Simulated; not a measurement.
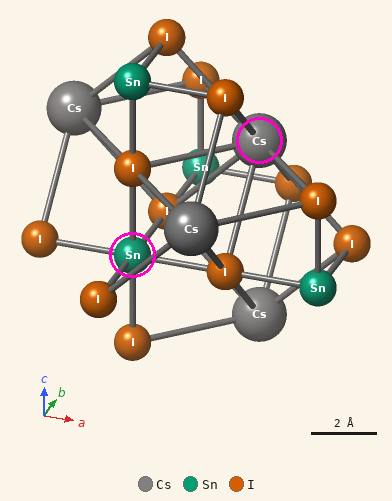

Perfect CsSnI3. The picture is a ball-and-stick view of the atoms within 6.5 Å of one point, seen from a free direction.

Theory: DFT, PBEsol, PAW, plane waves. (plane-wave cutoff 420 eV; k-point mesh 1 × 1 × 1; mesh shifted by (0.25, 0.25, 0.25); collinear spin) Fermi-Dirac smearing of 0.01 eV. The axes drawn are those of the host's conventional cell.

A caesium atom is replaced by titanium and a tin atom is replaced by caesium, the two sites 5.3 Å apart at the ringed places, in charge state 0. The supercell has 40 sites, and the atoms are relaxed at the host's cell.

Q: Predict the relaxed surroundings of the defect.

A: The Ti atom ends with 4 I at 2.70 to 2.72 Å. In the host the Sn atom has 6 I at 3.08 Å; the Cs atom ends with 5 I at 3.58 to 3.85 Å. Of the host's atoms, an iodine atom moves furthest from its site, by 2.63 Å. The Ti atom itself moves about 2.77 Å from where it was put, the exact value depending on how a shift of the host is counted. The Cs atom itself moves about 1.63 Å from where it was put, the exact value depending on how a shift of the host is counted. The cell's net moment is 2.00 μB.

The relaxed defect, seen from the same direction:

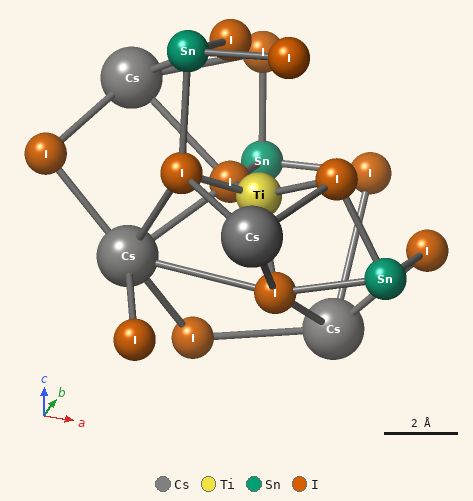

The PBEsol relaxation behind this (40 atoms in its input) took 64 s (wall time) on one NVIDIA GB200 GPU, with 8 threads of Arm Neoverse V2. Launch command: `dft run in.yaml --threads 8 --pin off --max-ram 118750MiB --runs-dir r --events-out ev --progress --plain --backend cuda --devices 0, --max-vram 170GiB`. The machine was shared with other jobs. The program was a development build.
